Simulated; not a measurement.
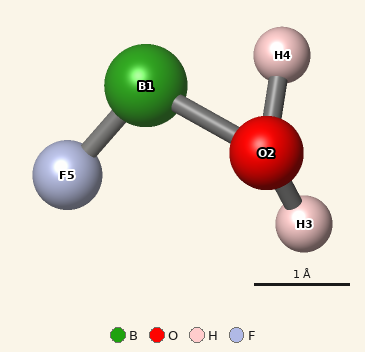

**Figure 1.** The input geometry (ball-and-stick view, seen at a tilt; atoms are numbered from 1 in the order of the input).

# Molecular dynamics, with input and output: BH$_{2}$OF (part 1 of 3)

The run: molecular dynamics of BH$_{2}$OF. Method and program: RKS PBE/def2-SVP.

It belongs to a series of runs on one base structure; here: dynamics from the highest image of the converged band. Figures and captions count atoms from 1; the log counts them from 0 in places.

**Input**
```yaml
crystal:
  periodic: [false, false, false]
  atoms:
    - { symbol: B, position_ang: [0.142899, -0.002647, -0.445908] }
    - { symbol: O, position_ang: [0.641238, 0.291625, 1.085397] }
    - { symbol: H, position_ang: [0.206009, -0.299217, 1.756353] }
    - { symbol: H, position_ang: [1.365842, -0.232069, 0.390997] }
    - { symbol: F, position_ang: [-1.171087, -0.039093, -0.45524] }
basis:
  gaussian: { orbitals: def2-SVP }
hamiltonian:
  xc: pbe
md:
  timestep: 0.5
  n_steps: 200
  ensemble: nve
  temperature: 100.0
  initial_velocities: maxwell_boltzmann
  seed: 10440
```

Launched with:
```bash
dft run input.yaml --threads 1 --pin off --max-ram 2048MiB --backend cpu --events-out ev --progress --plain --runs-dir out
```

**The program's output**
```
Engine: dft, aarch64-unknown-linux-gnu
Functional definition: PBE
  parameter kappa = 0.804
  parameter beta = 0.06672455060314922
  exchange = pbe_x(kappa = kappa, mu = beta*pi^2/3)
  correlation = pbe_c(beta = beta)
561 factors; their error is unknown
mean field evaluation 1: about -5457.3335 eV, gradient 4.7e1 eV
mean field evaluation 2: about -5444.2135 eV, gradient 9.5e1 eV
mean field evaluation 4: about -5461.0277 eV, gradient 5.3e0 eV
mean field evaluation 8: about -5461.0854 eV, gradient 1.6e-1 eV
mean field evaluation 16: about -5461.0626 eV, gradient 2.5e-5 eV
mean field -5461.06261841 eV, -200.6903495855 hartree, gradient 2.5e-5 eV, S^2 0.000000; 0 other end points of the search recorded, 0 dependent functions left out
the calculation of the forces begins
reference -5461.06264469 eV, -200.6903505512 hartree; 12, 12 occupied and 40, 40 virtual orbitals, 561 factors
md step     0: t =     0.00 fs  T =   100.0 K  F+E_penalty+E_count = -5461.06261841 eV  E_kin = 0.038778 eV  conserved = -5461.02384041 eV  (25 SCF iters)
these checks for a lower state are left out or cut short: starts, cluster_reference, orbital_swaps, neighbouring_geometries, increment
561 factors; their error is unknown
mean field -5461.06213128 eV, -200.6903316837 hartree, gradient 6.9e-6 eV, S^2 0.000000; 0 other end points of the search recorded, 0 dependent functions left out
the calculation of the forces begins
reference -5461.06215754 eV, -200.6903326487 hartree; 12, 12 occupied and 40, 40 virtual orbitals, 561 factors
md step     1: t =     0.50 fs  T =    98.8 K  F+E_penalty+E_count = -5461.06213128 eV  E_kin = 0.038305 eV  conserved = -5461.02382586 eV  (30 SCF iters)
[... from here on the SCF iterations and repeated set-up lines of each step are left out, up to the last step ...]
md step     2: t =     1.00 fs  T =    95.6 K  F+E_penalty+E_count = -5461.06086764 eV  E_kin = 0.037072 eV  conserved = -5461.02379517 eV  (30 SCF iters)
md step     3: t =     1.50 fs  T =    91.6 K  F+E_penalty+E_count = -5461.05929767 eV  E_kin = 0.035537 eV  conserved = -5461.02376025 eV  (31 SCF iters)
md step     4: t =     2.00 fs  T =    88.3 K  F+E_penalty+E_count = -5461.05796450 eV  E_kin = 0.034232 eV  conserved = -5461.02373267 eV  (31 SCF iters)
md step     5: t =     2.50 fs  T =    86.6 K  F+E_penalty+E_count = -5461.05730059 eV  E_kin = 0.033580 eV  conserved = -5461.02372029 eV  (31 SCF iters)
md step     6: t =     3.00 fs  T =    87.1 K  F+E_penalty+E_count = -5461.05750154 eV  E_kin = 0.033776 eV  conserved = -5461.02372559 eV  (30 SCF iters)
md step     7: t =     3.50 fs  T =    89.6 K  F+E_penalty+E_count = -5461.05848579 eV  E_kin = 0.034741 eV  conserved = -5461.02374526 eV  (30 SCF iters)
md step     8: t =     4.00 fs  T =    93.3 K  F+E_penalty+E_count = -5461.05994741 eV  E_kin = 0.036177 eV  conserved = -5461.02377090 eV  (30 SCF iters)
md step     9: t =     4.50 fs  T =    97.2 K  F+E_penalty+E_count = -5461.06148995 eV  E_kin = 0.037699 eV  conserved = -5461.02379090 eV  (30 SCF iters)
md step    10: t =     5.00 fs  T =   100.6 K  F+E_penalty+E_count = -5461.06281046 eV  E_kin = 0.039017 eV  conserved = -5461.02379362 eV  (30 SCF iters)
md step    11: t =     5.50 fs  T =   103.4 K  F+E_penalty+E_count = -5461.06388108 eV  E_kin = 0.040110 eV  conserved = -5461.02377149 eV  (30 SCF iters)
md step    12: t =     6.00 fs  T =   106.6 K  F+E_penalty+E_count = -5461.06506208 eV  E_kin = 0.041337 eV  conserved = -5461.02372523 eV  (30 SCF iters)
md step    13: t =     6.50 fs  T =   112.0 K  F+E_penalty+E_count = -5461.06708702 eV  E_kin = 0.043422 eV  conserved = -5461.02366455 eV  (30 SCF iters)
md step    14: t =     7.00 fs  T =   122.0 K  F+E_penalty+E_count = -5461.07090950 eV  E_kin = 0.047305 eV  conserved = -5461.02360434 eV  (30 SCF iters)
md step    15: t =     7.50 fs  T =   139.0 K  F+E_penalty+E_count = -5461.07747431 eV  E_kin = 0.053918 eV  conserved = -5461.02355660 eV  (30 SCF iters)
md step    16: t =     8.00 fs  T =   165.1 K  F+E_penalty+E_count = -5461.08753646 eV  E_kin = 0.064014 eV  conserved = -5461.02352245 eV  (26 SCF iters)
md step    17: t =     8.50 fs  T =   201.6 K  F+E_penalty+E_count = -5461.10164681 eV  E_kin = 0.078157 eV  conserved = -5461.02348955 eV  (30 SCF iters)
md step    18: t =     9.00 fs  T =   249.9 K  F+E_penalty+E_count = -5461.12034323 eV  E_kin = 0.096906 eV  conserved = -5461.02343684 eV  (30 SCF iters)
md step    19: t =     9.50 fs  T =   312.4 K  F+E_penalty+E_count = -5461.14447923 eV  E_kin = 0.121136 eV  conserved = -5461.02334286 eV  (30 SCF iters)
md step    20: t =    10.00 fs  T =   392.9 K  F+E_penalty+E_count = -5461.17556339 eV  E_kin = 0.152370 eV  conserved = -5461.02319313 eV  (30 SCF iters)
md step    21: t =    10.50 fs  T =   497.7 K  F+E_penalty+E_count = -5461.21599720 eV  E_kin = 0.193014 eV  conserved = -5461.02298333 eV  (29 SCF iters)
md step    22: t =    11.00 fs  T =   635.5 K  F+E_penalty+E_count = -5461.26916006 eV  E_kin = 0.246440 eV  conserved = -5461.02272001 eV  (29 SCF iters)
md step    23: t =    11.50 fs  T =   817.3 K  F+E_penalty+E_count = -5461.33933739 eV  E_kin = 0.316919 eV  conserved = -5461.02241815 eV  (29 SCF iters)
md step    24: t =    12.00 fs  T =  1055.8 K  F+E_penalty+E_count = -5461.43151107 eV  E_kin = 0.409407 eV  conserved = -5461.02210408 eV  (29 SCF iters)
md step    25: t =    12.50 fs  T =  1364.7 K  F+E_penalty+E_count = -5461.55100168 eV  E_kin = 0.529186 eV  conserved = -5461.02181543 eV  (29 SCF iters)
md step    26: t =    13.00 fs  T =  1757.0 K  F+E_penalty+E_count = -5461.70295069 eV  E_kin = 0.681349 eV  conserved = -5461.02160189 eV  (29 SCF iters)
md step    27: t =    13.50 fs  T =  2243.8 K  F+E_penalty+E_count = -5461.89163352 eV  E_kin = 0.870112 eV  conserved = -5461.02152146 eV  (29 SCF iters)
md step    28: t =    14.00 fs  T =  2831.5 K  F+E_penalty+E_count = -5462.11964813 eV  E_kin = 1.098017 eV  conserved = -5461.02163126 eV  (29 SCF iters)
md step    29: t =    14.50 fs  T =  3520.3 K  F+E_penalty+E_count = -5462.38708985 eV  E_kin = 1.365108 eV  conserved = -5461.02198234 eV  (28 SCF iters)
md step    30: t =    15.00 fs  T =  4301.8 K  F+E_penalty+E_count = -5462.69078996 eV  E_kin = 1.668165 eV  conserved = -5461.02262534 eV  (28 SCF iters)
md step    31: t =    15.50 fs  T =  5157.4 K  F+E_penalty+E_count = -5463.02357015 eV  E_kin = 1.999949 eV  conserved = -5461.02362067 eV  (27 SCF iters)
md step    32: t =    16.00 fs  T =  6056.0 K  F+E_penalty+E_count = -5463.37341784 eV  E_kin = 2.348391 eV  conserved = -5461.02502723 eV  (26 SCF iters)
md step    33: t =    16.50 fs  T =  6952.4 K  F+E_penalty+E_count = -5463.72282987 eV  E_kin = 2.696014 eV  conserved = -5461.02681579 eV  (26 SCF iters)
md step    34: t =    17.00 fs  T =  7789.4 K  F+E_penalty+E_count = -5464.04935757 eV  E_kin = 3.020588 eV  conserved = -5461.02876933 eV  (26 SCF iters)
md step    35: t =    17.50 fs  T =  8504.7 K  F+E_penalty+E_count = -5464.32846429 eV  E_kin = 3.297948 eV  conserved = -5461.03051641 eV  (23 SCF iters)
md step    36: t =    18.00 fs  T =  9042.7 K  F+E_penalty+E_count = -5464.53827277 eV  E_kin = 3.506564 eV  conserved = -5461.03170858 eV  (27 SCF iters)
md step    37: t =    18.50 fs  T =  9365.9 K  F+E_penalty+E_count = -5464.66407354 eV  E_kin = 3.631903 eV  conserved = -5461.03217032 eV  (27 SCF iters)
md step    38: t =    19.00 fs  T =  9460.9 K  F+E_penalty+E_count = -5464.70067077 eV  E_kin = 3.668741 eV  conserved = -5461.03192943 eV  (27 SCF iters)
md step    39: t =    19.50 fs  T =  9337.7 K  F+E_penalty+E_count = -5464.65211138 eV  E_kin = 3.620963 eV  conserved = -5461.03114817 eV  (27 SCF iters)
md step    40: t =    20.00 fs  T =  9024.6 K  F+E_penalty+E_count = -5464.52958280 eV  E_kin = 3.499542 eV  conserved = -5461.03004120 eV  (27 SCF iters)
md step    41: t =    20.50 fs  T =  8561.0 K  F+E_penalty+E_count = -5464.34858854 eV  E_kin = 3.319783 eV  conserved = -5461.02880534 eV  (28 SCF iters)
md step    42: t =    21.00 fs  T =  7991.0 K  F+E_penalty+E_count = -5464.12633486 eV  E_kin = 3.098754 eV  conserved = -5461.02758122 eV  (27 SCF iters)
md step    43: t =    21.50 fs  T =  7358.2 K  F+E_penalty+E_count = -5463.87983032 eV  E_kin = 2.853379 eV  conserved = -5461.02645102 eV  (29 SCF iters)
md step    44: t =    22.00 fs  T =  6703.0 K  F+E_penalty+E_count = -5463.62474251 eV  E_kin = 2.599286 eV  conserved = -5461.02545630 eV  (29 SCF iters)
md step    45: t =    22.50 fs  T =  6060.6 K  F+E_penalty+E_count = -5463.37479787 eV  E_kin = 2.350181 eV  conserved = -5461.02461649 eV  (29 SCF iters)
md step    46: t =    23.00 fs  T =  5460.7 K  F+E_penalty+E_count = -5463.14148650 eV  E_kin = 2.117545 eV  conserved = -5461.02394119 eV  (29 SCF iters)
md step    47: t =    23.50 fs  T =  4926.7 K  F+E_penalty+E_count = -5462.93390771 eV  E_kin = 1.910472 eV  conserved = -5461.02343553 eV  (29 SCF iters)
md step    48: t =    24.00 fs  T =  4475.7 K  F+E_penalty+E_count = -5462.75867858 eV  E_kin = 1.735576 eV  conserved = -5461.02310243 eV  (29 SCF iters)
md step    49: t =    24.50 fs  T =  4118.1 K  F+E_penalty+E_count = -5462.61988128 eV  E_kin = 1.596936 eV  conserved = -5461.02294539 eV  (28 SCF iters)
md step    50: t =    25.00 fs  T =  3858.0 K  F+E_penalty+E_count = -5462.51903223 eV  E_kin = 1.496067 eV  conserved = -5461.02296485 eV  (29 SCF iters)
md step    51: t =    25.50 fs  T =  3692.6 K  F+E_penalty+E_count = -5462.45508694 eV  E_kin = 1.431931 eV  conserved = -5461.02315617 eV  (29 SCF iters)
md step    52: t =    26.00 fs  T =  3613.0 K  F+E_penalty+E_count = -5462.42453258 eV  E_kin = 1.401032 eV  conserved = -5461.02350066 eV  (26 SCF iters)
md step    53: t =    26.50 fs  T =  3604.5 K  F+E_penalty+E_count = -5462.42170538 eV  E_kin = 1.397751 eV  conserved = -5461.02395411 eV  (28 SCF iters)
md step    54: t =    27.00 fs  T =  3649.1 K  F+E_penalty+E_count = -5462.43948247 eV  E_kin = 1.415035 eV  conserved = -5461.02444715 eV  (29 SCF iters)
md step    55: t =    27.50 fs  T =  3727.5 K  F+E_penalty+E_count = -5462.47034501 eV  E_kin = 1.445445 eV  conserved = -5461.02489966 eV  (29 SCF iters)
md step    56: t =    28.00 fs  T =  3822.6 K  F+E_penalty+E_count = -5462.50758270 eV  E_kin = 1.482333 eV  conserved = -5461.02524923 eV  (29 SCF iters)
md step    57: t =    28.50 fs  T =  3921.8 K  F+E_penalty+E_count = -5462.54625564 eV  E_kin = 1.520788 eV  conserved = -5461.02546800 eV  (29 SCF iters)
md step    58: t =    29.00 fs  T =  4017.9 K  F+E_penalty+E_count = -5462.58363277 eV  E_kin = 1.558063 eV  conserved = -5461.02557025 eV  (29 SCF iters)
md step    59: t =    29.50 fs  T =  4109.0 K  F+E_penalty+E_count = -5462.61901488 eV  E_kin = 1.593407 eV  conserved = -5461.02560801 eV  (29 SCF iters)
md step    60: t =    30.00 fs  T =  4196.6 K  F+E_penalty+E_count = -5462.65301472 eV  E_kin = 1.627351 eV  conserved = -5461.02566324 eV  (29 SCF iters)
md step    61: t =    30.50 fs  T =  4282.2 K  F+E_penalty+E_count = -5462.68641178 eV  E_kin = 1.660566 eV  conserved = -5461.02584606 eV  (28 SCF iters)
md step    62: t =    31.00 fs  T =  4364.3 K  F+E_penalty+E_count = -5462.71867338 eV  E_kin = 1.692392 eV  conserved = -5461.02628186 eV  (27 SCF iters)
md step    63: t =    31.50 fs  T =  4433.8 K  F+E_penalty+E_count = -5462.74638778 eV  E_kin = 1.719323 eV  conserved = -5461.02706446 eV  (28 SCF iters)
md step    64: t =    32.00 fs  T =  4472.4 K  F+E_penalty+E_count = -5462.76241230 eV  E_kin = 1.734301 eV  conserved = -5461.02811149 eV  (28 SCF iters)
md step    65: t =    32.50 fs  T =  4458.6 K  F+E_penalty+E_count = -5462.75785561 eV  E_kin = 1.728965 eV  conserved = -5461.02889065 eV  (28 SCF iters)
md step    66: t =    33.00 fs  T =  4389.9 K  F+E_penalty+E_count = -5462.73050110 eV  E_kin = 1.702308 eV  conserved = -5461.02819323 eV  (26 SCF iters)
md step    67: t =    33.50 fs  T =  4323.9 K  F+E_penalty+E_count = -5462.70144829 eV  E_kin = 1.676705 eV  conserved = -5461.02474282 eV  (28 SCF iters)
md step    68: t =    34.00 fs  T =  4408.3 K  F+E_penalty+E_count = -5462.72899087 eV  E_kin = 1.709454 eV  conserved = -5461.01953702 eV  (27 SCF iters)
md step    69: t =    34.50 fs  T =  4824.7 K  F+E_penalty+E_count = -5462.88843699 eV  E_kin = 1.870928 eV  conserved = -5461.01750894 eV  (26 SCF iters)
md step    70: t =    35.00 fs  T =  5625.4 K  F+E_penalty+E_count = -5463.20406286 eV  E_kin = 2.181422 eV  conserved = -5461.02264136 eV  (26 SCF iters)
md step    71: t =    35.50 fs  T =  6625.3 K  F+E_penalty+E_count = -5463.60062957 eV  E_kin = 2.569153 eV  conserved = -5461.03147691 eV  (24 SCF iters)
md step    72: t =    36.00 fs  T =  7511.7 K  F+E_penalty+E_count = -5463.95027327 eV  E_kin = 2.912883 eV  conserved = -5461.03739036 eV  (25 SCF iters)
md step    73: t =    36.50 fs  T =  8053.5 K  F+E_penalty+E_count = -5464.16110950 eV  E_kin = 3.122999 eV  conserved = -5461.03811010 eV  (25 SCF iters)
md step    74: t =    37.00 fs  T =  8192.8 K  F+E_penalty+E_count = -5464.21245900 eV  E_kin = 3.177010 eV  conserved = -5461.03544892 eV  (26 SCF iters)
md step    75: t =    37.50 fs  T =  7998.5 K  F+E_penalty+E_count = -5464.13351061 eV  E_kin = 3.101658 eV  conserved = -5461.03185264 eV  (26 SCF iters)
md step    76: t =    38.00 fs  T =  7584.5 K  F+E_penalty+E_count = -5463.96985680 eV  E_kin = 2.941129 eV  conserved = -5461.02872756 eV  (27 SCF iters)
md step    77: t =    38.50 fs  T =  7056.4 K  F+E_penalty+E_count = -5463.76281164 eV  E_kin = 2.736328 eV  conserved = -5461.02648405 eV  (28 SCF iters)
md step    78: t =    39.00 fs  T =  6492.1 K  F+E_penalty+E_count = -5463.54255787 eV  E_kin = 2.517520 eV  conserved = -5461.02503779 eV  (29 SCF iters)
md step    79: t =    39.50 fs  T =  5942.6 K  F+E_penalty+E_count = -5463.32859825 eV  E_kin = 2.304421 eV  conserved = -5461.02417714 eV  (29 SCF iters)
md step    80: t =    40.00 fs  T =  5437.8 K  F+E_penalty+E_count = -5463.13236934 eV  E_kin = 2.108656 eV  conserved = -5461.02371339 eV  (29 SCF iters)
md step    81: t =    40.50 fs  T =  4993.2 K  F+E_penalty+E_count = -5462.95975684 eV  E_kin = 1.936247 eV  conserved = -5461.02350999 eV  (29 SCF iters)
md step    82: t =    41.00 fs  T =  4614.7 K  F+E_penalty+E_count = -5462.81297042 eV  E_kin = 1.789497 eV  conserved = -5461.02347324 eV  (29 SCF iters)
md step    83: t =    41.50 fs  T =  4302.3 K  F+E_penalty+E_count = -5462.69187568 eV  E_kin = 1.668341 eV  conserved = -5461.02353497 eV  (29 SCF iters)
md step    84: t =    42.00 fs  T =  4052.2 K  F+E_penalty+E_count = -5462.59499741 eV  E_kin = 1.571358 eV  conserved = -5461.02363901 eV  (29 SCF iters)
md step    85: t =    42.50 fs  T =  3859.4 K  F+E_penalty+E_count = -5462.52035180 eV  E_kin = 1.496612 eV  conserved = -5461.02373995 eV  (29 SCF iters)
md step    86: t =    43.00 fs  T =  3719.5 K  F+E_penalty+E_count = -5462.46613704 eV  E_kin = 1.442330 eV  conserved = -5461.02380680 eV  (29 SCF iters)
md step    87: t =    43.50 fs  T =  3629.3 K  F+E_penalty+E_count = -5462.43120247 eV  E_kin = 1.407371 eV  conserved = -5461.02383100 eV  (29 SCF iters)
md step    88: t =    44.00 fs  T =  3587.9 K  F+E_penalty+E_count = -5462.41516338 eV  E_kin = 1.391331 eV  conserved = -5461.02383255 eV  (29 SCF iters)
md step    89: t =    44.50 fs  T =  3595.5 K  F+E_penalty+E_count = -5462.41810196 eV  E_kin = 1.394253 eV  conserved = -5461.02384910 eV  (26 SCF iters)
md step    90: t =    45.00 fs  T =  3651.8 K  F+E_penalty+E_count = -5462.44001138 eV  E_kin = 1.416097 eV  conserved = -5461.02391479 eV  (29 SCF iters)
md step    91: t =    45.50 fs  T =  3755.4 K  F+E_penalty+E_count = -5462.48031260 eV  E_kin = 1.456273 eV  conserved = -5461.02403977 eV  (29 SCF iters)
md step    92: t =    46.00 fs  T =  3903.1 K  F+E_penalty+E_count = -5462.53774378 eV  E_kin = 1.513535 eV  conserved = -5461.02420885 eV  (29 SCF iters)
md step    93: t =    46.50 fs  T =  4090.5 K  F+E_penalty+E_count = -5462.61061408 eV  E_kin = 1.586202 eV  conserved = -5461.02441231 eV  (29 SCF iters)
md step    94: t =    47.00 fs  T =  4312.5 K  F+E_penalty+E_count = -5462.69697802 eV  E_kin = 1.672285 eV  conserved = -5461.02469297 eV  (29 SCF iters)
md step    95: t =    47.50 fs  T =  4561.5 K  F+E_penalty+E_count = -5462.79404746 eV  E_kin = 1.768860 eV  conserved = -5461.02518746 eV  (27 SCF iters)
md step    96: t =    48.00 fs  T =  4822.7 K  F+E_penalty+E_count = -5462.89628378 eV  E_kin = 1.870149 eV  conserved = -5461.02613503 eV  (28 SCF iters)
md step    97: t =    48.50 fs  T =  5065.5 K  F+E_penalty+E_count = -5462.99211903 eV  E_kin = 1.964295 eV  conserved = -5461.02782446 eV  (28 SCF iters)
md step    98: t =    49.00 fs  T =  5234.4 K  F+E_penalty+E_count = -5463.06022765 eV  E_kin = 2.029810 eV  conserved = -5461.03041785 eV  (28 SCF iters)
md step    99: t =    49.50 fs  T =  5246.9 K  F+E_penalty+E_count = -5463.06818547 eV  E_kin = 2.034660 eV  conserved = -5461.03352578 eV  (27 SCF iters)
md step   100: t =    50.00 fs  T =  5013.6 K  F+E_penalty+E_count = -5462.97972430 eV  E_kin = 1.944159 eV  conserved = -5461.03556568 eV  (26 SCF iters)
md step   101: t =    50.50 fs  T =  4501.1 K  F+E_penalty+E_count = -5462.77901913 eV  E_kin = 1.745438 eV  conserved = -5461.03358103 eV  (26 SCF iters)
md step   102: t =    51.00 fs  T =  3832.1 K  F+E_penalty+E_count = -5462.51144578 eV  E_kin = 1.486001 eV  conserved = -5461.02544514 eV  (26 SCF iters)
md step   103: t =    51.50 fs  T =  3329.7 K  F+E_penalty+E_count = -5462.30617423 eV  E_kin = 1.291179 eV  conserved = -5461.01499500 eV  (26 SCF iters)
md step   104: t =    52.00 fs  T =  3357.8 K  F+E_penalty+E_count = -5462.31426119 eV  E_kin = 1.302092 eV  conserved = -5461.01216939 eV  (25 SCF iters)
md step   105: t =    52.50 fs  T =  4007.8 K  F+E_penalty+E_count = -5462.57456797 eV  E_kin = 1.554150 eV  conserved = -5461.02041846 eV  (27 SCF iters)
md step   106: t =    53.00 fs  T =  4998.2 K  F+E_penalty+E_count = -5462.96937739 eV  E_kin = 1.938191 eV  conserved = -5461.03118638 eV  (27 SCF iters)
md step   107: t =    53.50 fs  T =  5929.8 K  F+E_penalty+E_count = -5463.33600564 eV  E_kin = 2.299447 eV  conserved = -5461.03655870 eV  (27 SCF iters)
md step   108: t =    54.00 fs  T =  6559.6 K  F+E_penalty+E_count = -5463.57993179 eV  E_kin = 2.543678 eV  conserved = -5461.03625341 eV  (26 SCF iters)
md step   109: t =    54.50 fs  T =  6848.2 K  F+E_penalty+E_count = -5463.68891782 eV  E_kin = 2.655580 eV  conserved = -5461.03333784 eV  (25 SCF iters)
md step   110: t =    55.00 fs  T =  6869.4 K  F+E_penalty+E_count = -5463.69400213 eV  E_kin = 2.663815 eV  conserved = -5461.03018763 eV  (27 SCF iters)
```

The PBE/def2-SVP dynamics run behind this (5 atoms in its input) took 2.1 min (wall time) on one thread of Arm Neoverse V2, with a peak memory of 0.088 GiB. The host was shared, and the program was a development build.
